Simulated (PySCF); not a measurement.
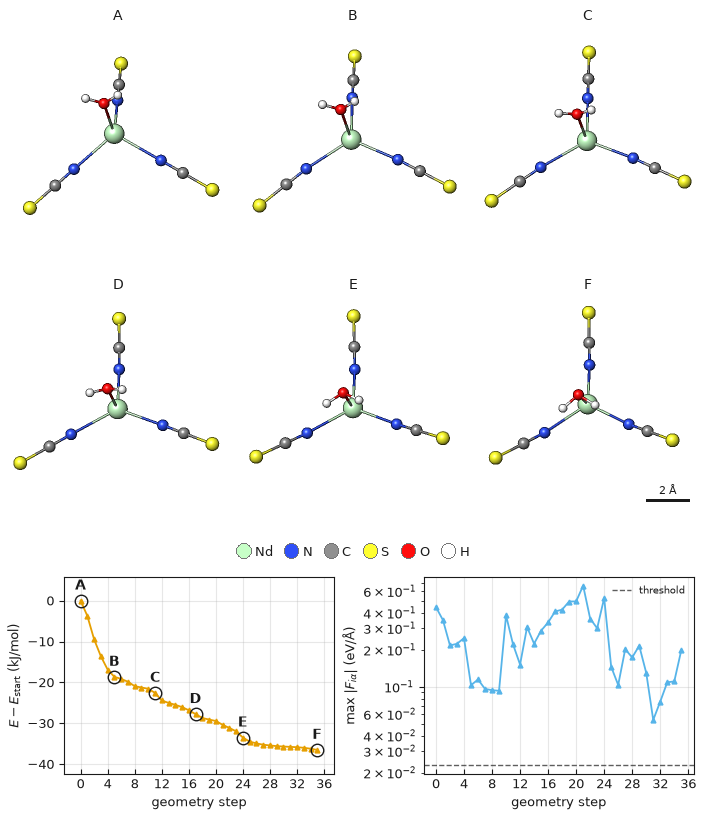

Frames of a relaxation of C3H2N3NdOS3 (charge −1), marked on the history of the run. Style: ball-and-stick. Shown at a tilt.

Method: RKS PBE0, Nd lcecp-0-SVP with ECP50, N def2-SVP, C def2-SVP, S def2-SVP, O def2-SVP, H def2-SVP; non-relativistic Hamiltonian with scalar-relativistic core potentials; density fitting (PySCF). Set-up: symmetry kept (Cs).

> Describe the path.

The run was cut off at its time limit before the relaxation converged, so the last structure is only a point on the way. After 35 geometry steps the energy has fallen by 36.5 kJ/mol. Largest force component: 0.45 eV/Å at the start, 0.2 eV/Å at the end. The largest moves after the best rigid fit, 2.19 Å, are those of H atoms. Largest moves by element: H 2.19 Å, S 1.83 Å, O 1.27 Å, Nd 1.03 Å, C 0.89 Å, N 0.77 Å. Among the contacts that change: Nd–O 2.682 → 2.634 Å, N–Nd 2.550 → 2.524 Å, N–Nd 2.550 → 2.545 Å. Among the angles between lasting bonds that change: N–Nd–O 109.5° → 70.9°, Nd–O–H 127.5° → 94.2°, N–Nd–N 109.5° → 127.6°. Cost: 21 min on 4 threads of Intel(R) Xeon(R) Processor @ 2.50GHz (Skylake/Cascade Lake) (shared host), peak memory 2.6 GiB. From step 0 to 5: the Nd atom moves most (0.52 Å), energy −18.7 kJ/mol. From step 5 to 11: H atoms move most (0.46 Å), energy −3.91 kJ/mol. From step 11 to 17: H atoms move most (0.53 Å), energy −5.20 kJ/mol. From step 17 to 24: H atoms move most (0.56 Å), energy −5.74 kJ/mol. From step 24 to 35: S atoms move most (0.33 Å), energy −3.02 kJ/mol.

Limits of the set-up: the basis has no diffuse functions, which an anion needs.
